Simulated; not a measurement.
# Simulated STM of Nb(100)-(2x1)-P, hollow site

Wanted: filled- and empty-state images of Nb(100)-(2x1)-P, hollow site.

Program: an electronic-structure code. Level of theory: plane-wave DFT, PBE-D3(BJ), built-in PAW, in the first sound run; inputs show where later runs differ. Results are calculated unless marked as measured.

### Step 1. The structure

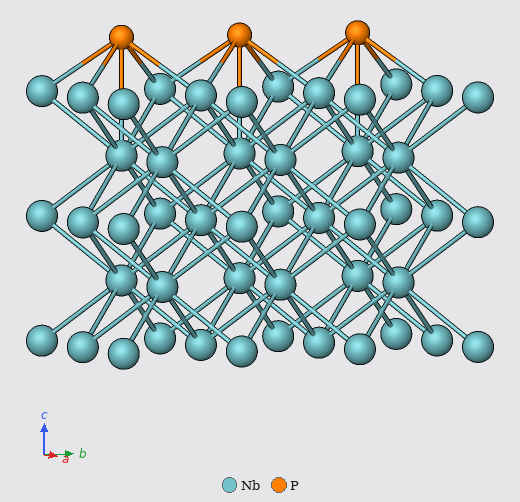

Start, viewed from the side, with the c axis up; niobium teal, phosphorus orange. 1×3×1 cells are drawn. Some periodic images of atoms are drawn too.

The cell holds 11 atoms: 10 Nb and 1 P. Cell: a = 6.600 Å, b = 3.300 Å, c = 25.081 Å, α = 90.0°, β = 90.0°, γ = 90.0°. Vacuum lies along c.

As a file:

```cif
data_structure
_symmetry_space_group_name_H-M 'P 1'
_symmetry_Int_Tables_number 1
_cell_length_a 6.6000
_cell_length_b 3.3000
_cell_length_c 25.0808
_cell_angle_alpha 90.000
_cell_angle_beta 90.000
_cell_angle_gamma 90.000
_cell_volume 546.26
loop_
_atom_site_label
_atom_site_type_symbol
_atom_site_fract_x
_atom_site_fract_y
_atom_site_fract_z
_atom_site_occupancy
Nb1 Nb 0.00000 0.00000 0.33890 1
Nb2 Nb 0.50000 0.00000 0.33890 1
Nb3 Nb 0.25000 0.50000 0.40469 1
Nb4 Nb 0.75000 0.50000 0.40469 1
Nb5 Nb 0.00000 0.00000 0.47048 1
Nb6 Nb 0.50000 0.00000 0.47048 1
Nb7 Nb 0.25000 0.50000 0.53627 1
Nb8 Nb 0.75000 0.50000 0.53627 1
Nb9 Nb 0.00000 0.00000 0.60205 1
Nb10 Nb 0.50000 0.00000 0.60205 1
P11 P 0.25000 0.50000 0.66110 1
```

### Step 2. Relaxing the slab

The structure is relaxed first, because levels and dipoles at a surface follow the positions of the outer atoms.

Input file input.yaml:

```yaml
crystal:
  lattice:
    - [6.6, 0.0, 0.0]
    - [0.0, 3.3, 0.0]
    - [0.0, 0.0, 25.0808321985]
  atoms:
    - { symbol: Nb, position: [0.0, 0.0, 0.3389042251] }
    - { symbol: Nb, position: [0.5, 0.0, 0.3389042251] }
    - { symbol: Nb, position: [0.25, 0.5, 0.4046915158] }
    - { symbol: Nb, position: [0.75, 0.5, 0.4046915158] }
    - { symbol: Nb, position: [0.0, 0.0, 0.4704788065] }
    - { symbol: Nb, position: [0.5, 0.0, 0.4704788065] }
    - { symbol: Nb, position: [0.25, 0.5, 0.5362660973] }
    - { symbol: Nb, position: [0.75, 0.5, 0.5362660973] }
    - { symbol: Nb, position: [0.0, 0.0, 0.602053388] }
    - { symbol: Nb, position: [0.5, 0.0, 0.602053388] }
    - { symbol: P, position: [0.25, 0.5, 0.6610957749] }
kpoints:
  mp_grid: { grid: [4, 8, 1] }
hamiltonian:
  xc: pbe
  dispersion: d3bj
scf:
  occupations: { method: fermi_dirac, width: 0.1 }
  convergence: { dr2_threshold: 1.0e-08 }
efield:
  axis: 3
  dipole_correction: true
  ramp_position: 0.97
  ramp_width: 0.06
relax:
  f_tol: 0.015
  max_steps: 90
  constraints: [{ sites: [0, 1, 2, 3] }]
output:
  write_potential: true
  write_density: true
  volumetric_format: npy
```

Started as:

```console
> dft run input.yaml --threads 4 --pin off --max-ram 6144MiB --backend cpu --events-out ev --progress --plain --runs-dir out
```

Numbers of over 12 decimals in the logs are rounded to 6 here.

Output:

```text
Engine: dft, aarch64-unknown-linux-gnu
Pseudopotentials: kind: paw
Pseudopotential: Nb, paw, valence charge 13, recommended cutoff 420 eV (normal), Nb.paw
Pseudopotential: P, paw, valence charge 5, recommended cutoff 420 eV (normal), P.paw
Functional definition: PBE
  parameter kappa = 0.804
  parameter beta = 0.066725
  exchange = pbe_x(kappa = kappa, mu = beta*pi^2/3)
  correlation = pbe_c(beta = beta)
Crystal: 11 atoms, lattice volume = 546.261 Å³
Basis set: ecut = 420 eV, 10735 PW (Γ), exchange–correlation on 90×48×360 points (8 copies of the dense FFT grid, shifted against one another)
Bands: 81, of which v1, the nominal top of the filled ones, is band 68 counted from 1 (67 counted from 0)
Symmetry: 4 space group operations
Space group: Pmm2 (ITA 25), of the structure as read, at distance tolerance 8.2e-5 Å
k-points: 15 of 32
Non-local potential: Nb, projectors of the file, l = 0: 3, l = 1: 2, l = 2: 2, l = 3: 1
Non-local potential: P, projectors of the file, l = 0: 2, l = 1: 2, l = 2: 2
PAW form: soft (Blöchl's): semilocal exchange-correlation on the pseudo side does not see the compensation charge
PAW one-centre angular grid: Nb, 590 points (default); XC on 64 Gauss nodes
PAW one-centre angular grid: P, 110 points (default); XC on 64 Gauss nodes
Initial density: superposition of atomic densities (neutral atoms: chi_scale 0, normalization atom), corrected by the library's trained network
Initial wavefunctions: pseudopotential atomic-orbital guess
Functional: x = pbe(κ = 0.804, μ = 0.219515), c = pbe(β = 0.066725)
SCF iter   1: F=—  HF=-46280.181578 eV  |F-HF|=—  |Δ(HF+E_count)|=         —  Δρ=7.76e-3  dr2=5.91e0  ethr=1.77e-3  p=-0.147 e·Å  D=-4.86e-2 V/Å  ΔV_dip=1.22 eV  dr2_dipole=1.01e0  V_vac-E_F(+/−)=5.22/4.00 eV  ⟨swp⟩=9.3  Hψ=5879  notcnv=0
efield: sawtooth ramp at fractional position 0.9700 (set: `efield.ramp_position`, or a place that a band, a saddle search or an elastic batch's reference lends), width 0.0600; the density the first Hamiltonian is built on has a dipole p = -0.147 e·Å; the dipole correction subtracts the counter field D = -4.86e-2 V/Å, which shifts the + side's vacuum level by +1.22 eV against the − side's; the planar-averaged density in the ramp window peaks in size at 3.1e-5 e/Å³
preconditioner: auto → LDOS  [metal: Δε(μ)=0.018 eV  Ē_g=3.340 eV  σ=0.100 eV  W_gap=0.04  n_scr=94 (ndim 8)  ℏωp=11.8 eV  f_vac=0.554  D(μ)=11.61/eV (n_scr^D=52)  β→1.0]
SCF iter   2: F=—  HF=-46280.063959 eV  |F-HF|=—  |Δ(HF+E_count)|=   1.18e-1  Δρ=4.33e-3  dr2=1.19e0  ethr=1.77e-3  p=-0.130 e·Å  D=-4.30e-2 V/Å  ΔV_dip=1.08 eV  dr2_dipole=6.99e-2  V_vac-E_F(+/−)=4.66/3.59 eV  ⟨swp⟩=2.9  Hψ=1604  notcnv=0
SCF iter   3: F=—  HF=-46280.026137 eV  |F-HF|=—  |Δ(HF+E_count)|=   3.78e-2  Δρ=6.23e-4  dr2=2.15e-2  ethr=8.79e-4  p=-0.131 e·Å  D=-4.34e-2 V/Å  ΔV_dip=1.09 eV  dr2_dipole=7.03e-3  V_vac-E_F(+/−)=4.80/3.71 eV  ⟨swp⟩=2.0  Hψ=1344  notcnv=0
SCF iter   4: F=—  HF=-46280.028154 eV  |F-HF|=—  |Δ(HF+E_count)|=   2.02e-3  Δρ=3.12e-4  dr2=2.17e-3  ethr=1.59e-5  p=-0.131 e·Å  D=-4.33e-2 V/Å  ΔV_dip=1.08 eV  dr2_dipole=2.25e-4  V_vac-E_F(+/−)=4.78/3.70 eV  ⟨swp⟩=2.2  Hψ=1573  notcnv=0
SCF iter   5: F=—  HF=-46280.028046 eV  |F-HF|=—  |Δ(HF+E_count)|=   1.08e-4  Δρ=7.31e-5  dr2=9.40e-5  ethr=1.61e-6  p=-0.130 e·Å  D=-4.30e-2 V/Å  ΔV_dip=1.08 eV  dr2_dipole=2.93e-5  V_vac-E_F(+/−)=4.78/3.70 eV  ⟨swp⟩=2.0  Hψ=1634  notcnv=0
SCF iter   6: F=—  HF=-46280.028060 eV  |F-HF|=—  |Δ(HF+E_count)|=   1.40e-5  Δρ=3.69e-5  dr2=3.69e-5  ethr=6.97e-8  p=-0.129 e·Å  D=-4.26e-2 V/Å  ΔV_dip=1.07 eV  dr2_dipole=5.21e-6  V_vac-E_F(+/−)=4.78/3.71 eV  ⟨swp⟩=2.7  Hψ=1852  notcnv=0
SCF iter   7: F=—  HF=-46280.028060 eV  |F-HF|=—  |Δ(HF+E_count)|=   4.97e-7  Δρ=1.29e-5  dr2=3.56e-6  ethr=2.74e-8  p=-0.128 e·Å  D=-4.25e-2 V/Å  ΔV_dip=1.07 eV  dr2_dipole=1.62e-7  V_vac-E_F(+/−)=4.78/3.72 eV  ⟨swp⟩=2.0  Hψ=1633  notcnv=0
SCF iter   8: F=—  HF=-46280.028029 eV  |F-HF|=—  |Δ(HF+E_count)|=   3.06e-5  Δρ=5.75e-6  dr2=7.14e-7  ethr=2.64e-9  p=-0.128 e·Å  D=-4.24e-2 V/Å  ΔV_dip=1.06 eV  dr2_dipole=3.50e-8  V_vac-E_F(+/−)=4.78/3.72 eV  ⟨swp⟩=3.3  Hψ=2357  notcnv=0
SCF iter   9: F=—  HF=-46280.028029 eV  |F-HF|=—  |Δ(HF+E_count)|=   1.40e-7  Δρ=1.99e-6  dr2=7.98e-8  ethr=5.29e-10  p=-0.128 e·Å  D=-4.24e-2 V/Å  ΔV_dip=1.06 eV  dr2_dipole=2.85e-9  V_vac-E_F(+/−)=4.78/3.72 eV  ⟨swp⟩=2.1  Hψ=1703  notcnv=0
SCF iter  10: F=-46280.028029 eV  HF=-46280.028029 eV  |F-HF|=3.13e-10  |Δ(HF+E_count)|=   3.55e-8  Δρ=5.83e-7  dr2=6.50e-9  ethr=7.41e-12  p=-0.128 e·Å  D=-4.23e-2 V/Å  ΔV_dip=1.06 eV  dr2_dipole=1.38e-9  V_vac-E_F(+/−)=4.78/3.72 eV  ⟨swp⟩=11.1  Hψ=8983  notcnv=0
SCF 1 converged in 10 iterations: F = -46280.028029 eV  dr2 = 6.50e-9
  greatest PAW one-centre occupation: 0.998 electrons in one spin orbital (limit 2), on the Nb atom at site 2 (counted from 0), in its partial waves of l = 0
relax step   1: F+E_penalty+E_count = -46280.02802927 eV  Δ(F+E_penalty+E_count) = +0.000e0 eV  max|allowed force component| = 2.921e0 eV/Å  Δτ_max = 0.0000 Å  (10 SCF iters, accepted)
Initial density: handed on by an earlier stage of this run
Initial wavefunctions: those handed on with the density
iter 1 solved again at ethr=9.33e-4 eV; its pass at ethr=3.10e-3 eV (dr2=1.26e0 eV) is discarded
SCF iter   1: F=—  HF=-46280.648183 eV  |F-HF|=—  |Δ(HF+E_count)|=         —  Δρ=5.42e-3  dr2=1.45e0  ethr=9.33e-4  p=-0.128 e·Å  D=-4.23e-2 V/Å  ΔV_dip=1.06 eV  dr2_dipole=2.44e-1  V_vac-E_F(+/−)=4.80/3.73 eV  ⟨swp⟩=1.3  Hψ=3863  notcnv=0
efield: sawtooth ramp at fractional position 0.9700 (set: `efield.ramp_position`, or a place that a band, a saddle search or an elastic batch's reference lends), width 0.0600; the density the first Hamiltonian is built on has a dipole p = -0.128 e·Å; the dipole correction subtracts the counter field D = -4.23e-2 V/Å, which shifts the + side's vacuum level by +1.06 eV against the − side's; the planar-averaged density in the ramp window peaks in size at 1.1e-6 e/Å³
eigensolver tolerance schedule calibrated: the retry pair's looser diagonalisation under-reported the residual by θ = 0.13 (0.25/decade); ethr = c·dr2/N_el runs at the constant in force after the calibration composes with the one it found (an armed cap, an earlier calibration), c = 1.6e-2
preconditioner: auto → LDOS  [metal: Δε(μ)=0.024 eV  Ē_g=3.343 eV  σ=0.100 eV  W_gap=0.06  n_scr=94 (ndim 8)  ℏωp=11.8 eV  f_vac=0.557  D(μ)=13.13/eV (n_scr^D=74)  β→1.0]
[...]
SCF iter   5: F=—  HF=-46280.845228 eV  |F-HF|=—  |Δ(HF+E_count)|=   5.39e-6  Δρ=2.74e-5  dr2=7.24e-6  ethr=2.87e-8  p=-0.092 e·Å  D=-3.03e-2 V/Å  ΔV_dip=0.76 eV  dr2_dipole=1.20e-6  V_vac-E_F(+/−)=4.49/3.73 eV  ⟨swp⟩=3.1  Hψ=2254  notcnv=0
SCF iter   6: F=—  HF=-46280.845185 eV  |F-HF|=—  |Δ(HF+E_count)|=   4.24e-5  Δρ=7.11e-6  dr2=3.65e-7  ethr=8.82e-10  p=-0.092 e·Å  D=-3.03e-2 V/Å  ΔV_dip=0.76 eV  dr2_dipole=2.55e-10  V_vac-E_F(+/−)=4.49/3.73 eV  ⟨swp⟩=2.8  Hψ=2333  notcnv=0
SCF iter   7: F=—  HF=-46280.845186 eV  |F-HF|=—  |Δ(HF+E_count)|=   3.10e-7  Δρ=1.98e-6  dr2=2.63e-8  ethr=4.44e-11  p=-0.091 e·Å  D=-3.03e-2 V/Å  ΔV_dip=0.76 eV  dr2_dipole=2.24e-9  V_vac-E_F(+/−)=4.49/3.73 eV  ⟨swp⟩=3.3  Hψ=2766  notcnv=0
SCF iter   8: F=-46280.845186 eV  HF=-46280.845186 eV  |F-HF|=1.25e-8  |Δ(HF+E_count)|=   4.91e-8  Δρ=5.79e-7  dr2=2.48e-9  ethr=1.22e-12  p=-0.091 e·Å  D=-3.03e-2 V/Å  ΔV_dip=0.76 eV  dr2_dipole=9.11e-12  V_vac-E_F(+/−)=4.49/3.73 eV  ⟨swp⟩=10.3  Hψ=8649  notcnv=0
SCF 3 converged in 8 iterations: F = -46280.845186 eV  dr2 = 2.48e-9
relax step   3: F+E_penalty+E_count = -46280.84518586 eV  Δ(F+E_penalty+E_count) = -2.636e-1 eV  max|allowed force component| = 6.979e-1 eV/Å  Δτ_max = 0.1945 Å  (8 SCF iters, accepted)
[...]
relax step   4: F+E_penalty+E_count = -46280.93516303 eV  Δ(F+E_penalty+E_count) = -8.998e-2 eV  max|allowed force component| = 1.271e-1 eV/Å  Δτ_max = 0.1976 Å  (9 SCF iters, accepted)
[...]
relax step   5: F+E_penalty+E_count = -46280.93933949 eV  Δ(F+E_penalty+E_count) = -4.176e-3 eV  max|allowed force component| = 1.588e-2 eV/Å  Δτ_max = 0.0228 Å  (8 SCF iters, accepted)
SCF iter   1: F=—  HF=-46280.939428 eV  |F-HF|=—  |Δ(HF+E_count)|=         —  Δρ=1.21e-4  dr2=3.02e-4  ethr=3.53e-6  p=-0.085 e·Å  D=-2.81e-2 V/Å  ΔV_dip=0.71 eV  dr2_dipole=5.60e-5  V_vac-E_F(+/−)=4.43/3.72 eV  ⟨swp⟩=2.0  Hψ=1818  notcnv=0
efield: sawtooth ramp at fractional position 0.9700 (set: `efield.ramp_position`, or a place that a band, a saddle search or an elastic batch's reference lends), width 0.0600; the density the first Hamiltonian is built on has a dipole p = -0.085 e·Å; the dipole correction subtracts the counter field D = -2.81e-2 V/Å, which shifts the + side's vacuum level by +0.71 eV against the − side's; the planar-averaged density in the ramp window peaks in size at 6.5e-7 e/Å³
preconditioner: auto → LDOS  [metal: Δε(μ)=0.014 eV  Ē_g=3.451 eV  σ=0.100 eV  W_gap=0.04  n_scr=94 (ndim 8)  ℏωp=11.8 eV  f_vac=0.567  D(μ)=12.67/eV (n_scr^D=74)  β→1.0]
SCF iter   2: F=—  HF=-46280.939417 eV  |F-HF|=—  |Δ(HF+E_count)|=   1.08e-5  Δρ=5.24e-5  dr2=4.33e-5  ethr=2.24e-7  p=-0.085 e·Å  D=-2.81e-2 V/Å  ΔV_dip=0.70 eV  dr2_dipole=4.14e-7  V_vac-E_F(+/−)=4.43/3.72 eV  ⟨swp⟩=2.0  Hψ=1833  notcnv=0
SCF iter   3: F=—  HF=-46280.939398 eV  |F-HF|=—  |Δ(HF+E_count)|=   1.86e-5  Δρ=2.01e-5  dr2=7.81e-6  ethr=3.21e-8  p=-0.085 e·Å  D=-2.82e-2 V/Å  ΔV_dip=0.71 eV  dr2_dipole=1.83e-10  V_vac-E_F(+/−)=4.43/3.72 eV  ⟨swp⟩=3.3  Hψ=2176  notcnv=0
SCF iter   4: F=—  HF=-46280.939370 eV  |F-HF|=—  |Δ(HF+E_count)|=   2.87e-5  Δρ=4.72e-6  dr2=3.30e-7  ethr=5.78e-9  p=-0.085 e·Å  D=-2.81e-2 V/Å  ΔV_dip=0.71 eV  dr2_dipole=2.88e-8  V_vac-E_F(+/−)=4.43/3.72 eV  ⟨swp⟩=2.5  Hψ=1689  notcnv=0
SCF iter   5: F=—  HF=-46280.939370 eV  |F-HF|=—  |Δ(HF+E_count)|=   1.25e-7  Δρ=1.22e-6  dr2=1.45e-8  ethr=2.44e-10  p=-0.085 e·Å  D=-2.81e-2 V/Å  ΔV_dip=0.71 eV  dr2_dipole=5.32e-11  V_vac-E_F(+/−)=4.43/3.72 eV  ⟨swp⟩=2.1  Hψ=1854  notcnv=0
SCF iter   6: F=-46280.939370 eV  HF=-46280.939370 eV  |F-HF|=2.44e-9  |Δ(HF+E_count)|=   3.52e-8  Δρ=3.61e-7  dr2=1.65e-9  ethr=7.41e-12  p=-0.085 e·Å  D=-2.81e-2 V/Å  ΔV_dip=0.71 eV  dr2_dipole=7.56e-11  V_vac-E_F(+/−)=4.43/3.72 eV  ⟨swp⟩=10.1  Hψ=8634  notcnv=0
SCF 6 converged in 6 iterations: F = -46280.939370 eV  dr2 = 1.65e-9
relax step   6: F+E_penalty+E_count = -46280.93936976 eV  Δ(F+E_penalty+E_count) = -3.027e-5 eV  max|allowed force component| = 5.201e-3 eV/Å  Δτ_max = 0.0021 Å  (6 SCF iters, accepted)
NSCF: frozen V_eff on 15 k-points
the band table was solved once a step of the walk had ended and its energy, with any forces and stress, was formed, with the checks that follow a solve (5641 applications of the Hamiltonian). They found nothing against the state; the energy, forces and stress were not computed again (output.eigenvalues in the input reference)
SCF converged after 6 iterations
Free energy (F): -46280.939370 eV
Harris-Foulkes:  -46280.939370 eV  (|F-HF|=2.44e-9)
Internal energy: -46280.517347 eV  (E = F + TS)
E sigma→0 (E₀):  -46280.728359 eV
Entropy (-TS):   -0.422022 eV (-38.366 meV/atom)
Fermi energy:    3.673263 eV
Dipole field:    D = -0.028147 V/Å  (p = -0.084971 e·Å, saw-weighted, corrected)
Work function:   Φ+ = 4.4296 eV   Φ− = 3.7237 eV
Levels:          The Fermi level and band energies are counted from a zero that moves with the ramp; work functions are not
--- Per-component energies (eV) ---
  E_band       = -2553.003191
  E_kinetic    = 4009.475421
  E_local      = -146699.395115  (includes V_loc(G=0)·N_el)
  E_nonlocal   = 1235.140956
  E_hartree    = 71085.490144
  E_xc         = -1811.349485
  E_vxc        = -2182.620509  (∫ρ·V_xc dr)
  E_paw        = -31303.802483  (= ΣΔE_a)
  E_vpaw       = -1084.259120  (= ΣTr[D̂ρ^β])
  E_aug_tail   = 0.000070  (compensation charges beyond the density's cutoff)
  E_efield     = 0.001196  (sawtooth field / dipole correction)
  E_vefield    = -2.329647  (∫n·V_field dr)
  E_ewald      = 57209.670647
  E_disp       = -5.748699  (pairwise vdW)
  E_smearing   = -0.422022  (= −TS)
  E_closure    = 0.000000  (closes the sum)
  Σ components = -46280.939370   (vs F -46280.939370, Δ=0.00e0)
--- Forces (eV/Å), atoms counted from 1 ---
  atom   1  Nb    -0.04403412     0.00000000     1.20622293
  atom   2  Nb     0.04403412     0.00000000     1.20622293
  atom   3  Nb    -0.00000000     0.00000000    -1.36898193
  atom   4  Nb    -0.00000000     0.00000000    -1.04588509
  atom   5  Nb    -0.00122154     0.00000000     0.00311595
  atom   6  Nb     0.00122154     0.00000000     0.00311595
  atom   7  Nb    -0.00000000     0.00000000    -0.00312069
  atom   8  Nb    -0.00000000     0.00000000    -0.00520138
  atom   9  Nb    -0.00260790     0.00000000     0.00264636
  atom  10  Nb     0.00260790     0.00000000     0.00264636
  atom  11  P     -0.00000000     0.00000000    -0.00077774
  max |Σ_I F_I| component: 3.66e-6 eV/Å
--- Band table (eV; the first three rows and the last of 15) ---
  k-point 0: bands = [... 64 lower, 3.7802, 3.8848, 3.8862, 3.9304, 3.9895, 4.0411, 4.1075, 4.1123, ... 9 higher]
  k-point 1: bands = [... 64 lower, 3.5404, 3.5865, 3.7295, 3.8204, 4.0315, 4.1123, 4.2572, 4.2676, ... 9 higher]
  k-point 2: bands = [... 64 lower, 3.2410, 3.2820, 3.6778, 3.6798, 3.7268, 3.7779, 3.9837, 4.5117, ... 9 higher]
  k-point 14: bands = [... 64 lower, 3.1223, 3.2062, 3.2781, 3.6592, 3.8560, 3.9131, 3.9781, 4.2001, ... 9 higher]
--- Relaxed structure (6 steps of the walk, 6 accepted, 0 SCFs on fresh bases) ---
  F+E_penalty+E_count = -46280.93936976 eV   max|allowed force component| = 5.201e-3 eV/Å
  atoms:
    - { symbol: Nb, position: [0.0, 0.0, 0.338904] }
    - { symbol: Nb, position: [0.5, 0.0, 0.338904] }
    - { symbol: Nb, position: [0.25, 0.5, 0.404692] }
    - { symbol: Nb, position: [0.750000, 0.5, 0.404692] }
    - { symbol: Nb, position: [-0.00124651, 0.0, 0.469365] }
    - { symbol: Nb, position: [0.501247, 0.0, 0.469365] }
    - { symbol: Nb, position: [0.25, 0.5, 0.532818] }
    - { symbol: Nb, position: [0.750000, 0.5, 0.536484] }
    - { symbol: Nb, position: [-0.000181905, 0.0, 0.598910] }
    - { symbol: Nb, position: [0.500182, 0.0, 0.598910] }
    - { symbol: P, position: [0.25, 0.5, 0.637403] }
```

Wall time 2.9 min (4 threads of Arm Neoverse N1, shared host); peak memory 1.5 GiB.

Relaxation path:

```csv
step,energy less that of the first step (eV),largest force component (eV/Å)
1,0.0000,2.9211
2,-0.5536,1.9384
3,-0.8172,0.6979
4,-0.9071,0.1271
5,-0.9113,0.0159
6,-0.9113,0.0052
```

The run keeps the 4 symmetry operations that it works with, so distortions that break them were not tested.

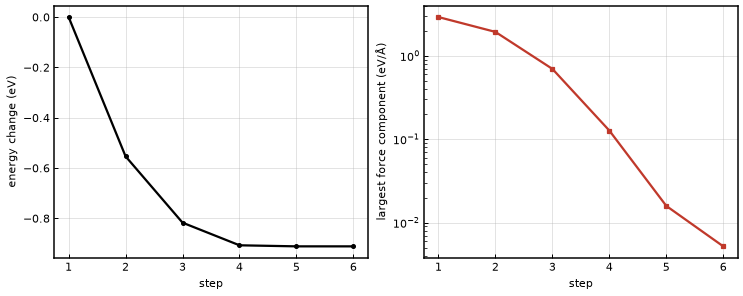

Energy and largest force along the relaxation.

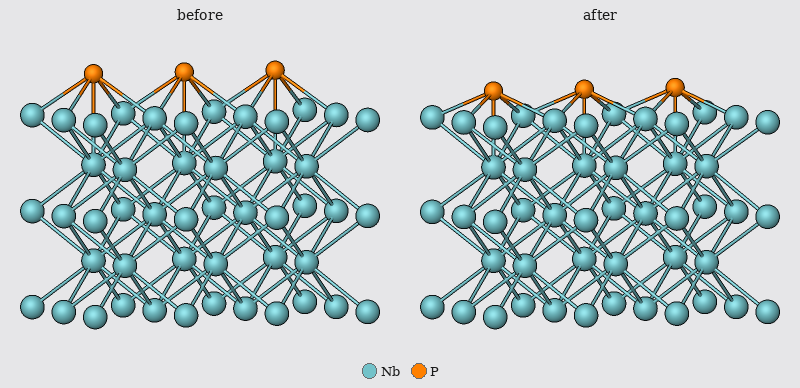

The structure before and after the relaxation, drawn at the same scale.

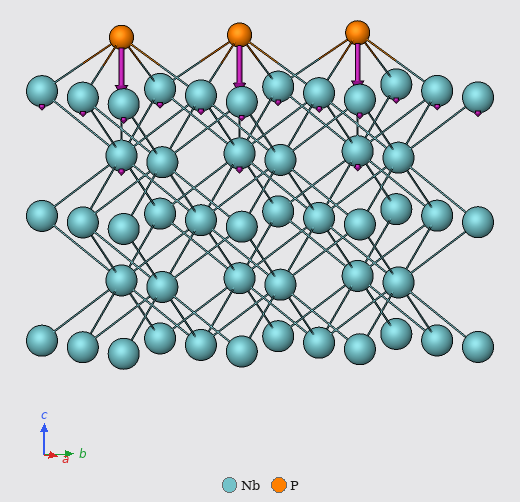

Displacements in the relaxation, exaggerated; the longest in the cell stands for 0.59 Å. 1×3×1 cells are drawn. Some periodic images of atoms are drawn too.

The atoms that moved most (Å):

```csv
atom,dx,dy,dz,length
P11,0.000,0.000,-0.594,0.594
Nb7,0.000,0.000,-0.086,0.086
Nb9,-0.001,0.000,-0.079,0.079
Nb10,0.001,0.000,-0.079,0.079
Nb5,-0.008,0.000,-0.028,0.029
Nb6,0.008,0.000,-0.028,0.029
Nb8,0.000,0.000,0.005,0.005
```

This step gave:

- energy at zero smearing: -46280.7284 eV
- work function, upper face: 4.430 eV
- work function, lower face: 3.724 eV
- dipole along the normal: -0.08497 e·Å
- step between the vacuum levels: 0.7060 eV

The relaxation took 6 steps and lowered the energy by 0.91 eV; the largest force on the free atoms ends at 0.0052 eV/Å.

The work function of the upper face is 4.43 eV.

(Continued in part 2 of 3.)

[Logs are printed without paths, hosts, clocks, repeated set-up lines and the standing remarks that a program may print on its own settings, such as how far it seeks lower states.]

[Hosts, paths, dates, database ids (printed as entryN), source tags and the programs' standing remarks are cut or masked in the printed files.]
